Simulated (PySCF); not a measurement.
Consider C6H11NOSi.

Input

```
{"job": {"kind": "nmr", "xc": "PBE0", "basis": "pcSseg-1"}, "charge": 0, "multiplicity": 1}
C     -3.152062    -0.412624    -0.999342
O     -2.480650     0.202145     0.067106
C     -1.135932     0.498280    -0.220920
C     -0.508360     1.188729     0.970644
N     -1.078744     1.436197     2.058202
C      0.931784     1.600011     0.789379
C      1.763226     0.459449     0.457182
C      2.435566    -0.501205     0.178839
Si     3.471736    -1.972323    -0.227175
H     -2.671816    -1.357476    -1.282398
H     -3.183938     0.243011    -1.878746
H     -4.166103    -0.608012    -0.656562
H     -0.569150    -0.421183    -0.443377
H     -1.063778     1.154416    -1.104900
H     -2.048967     1.129875     2.096884
H      1.278072     2.055517     1.719608
H      0.999386     2.339703    -0.015356
H      3.959759    -2.561143     1.021013
H      2.628394    -2.927106    -0.954002
H      4.586428    -1.535581    -1.071715
```

Launched as:

```sh
OMP_NUM_THREADS=1 python probes_run.py task.json out
```

Geometry: GFN2-xTB.

These are results of PySCF 2.14.0, PBE0/pcSseg-1, SCF density, gas phase, non-relativistic, not measurements.

### What can the converged electron density and electron localisation function tell about the bonding?

C–N (1.25 Å): ρ is about 2.9 e/Å³ halfway; the ELF peaks at about 0.90 between the atoms (a multiple bond).
C–O (1.40 Å): the density is about 2.1 e/Å³ at the midpoint, with its minimum of 1.8 e/Å³ about 0.5 Å from C; the ELF peaks at about 0.90 between the atoms: a shared but strongly polarised pair.
N–H (1.02 Å): ρ is about 2.8 e/Å³ halfway; the ELF climbs to about 1 towards the hydrogen, as it does in any bond to H; an ordinary covalent bond to hydrogen.
C–H (1.09 Å): ρ at the midpoint is about 2.1 e/Å³; the ELF climbs to about 1 towards the hydrogen (an ordinary covalent bond to hydrogen).

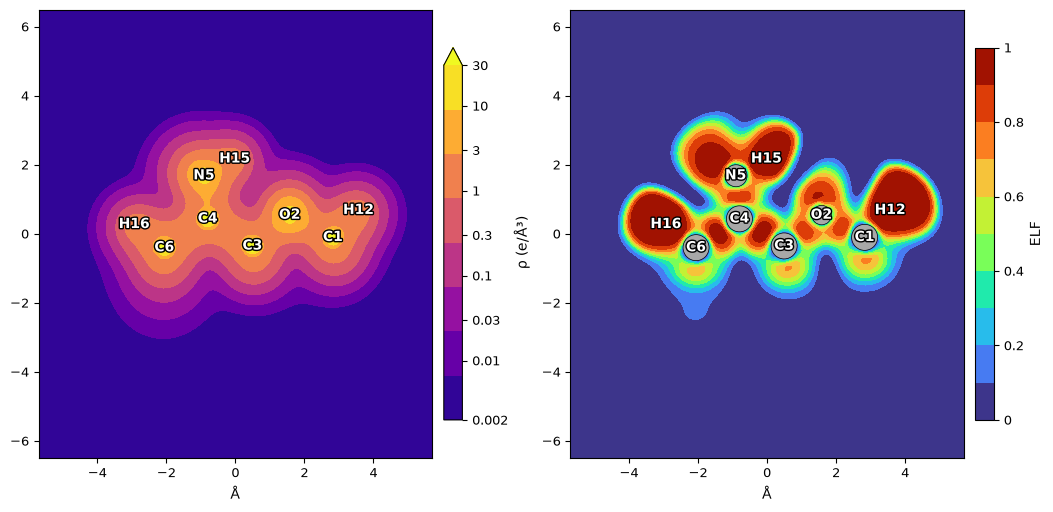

Computed electron density and electron localisation function on the plane of atoms C4, N5 and H15, in this order. Grey discs cover the atomic cores in the ELF map. 

Time and hardware: the PBE0/pcSseg-1 NMR shielding run behind this (20 atoms in its input) took 56 s (wall time) on one thread of Arm Neoverse V1, with a peak memory of 0.96 GiB. The host was shared with other jobs.
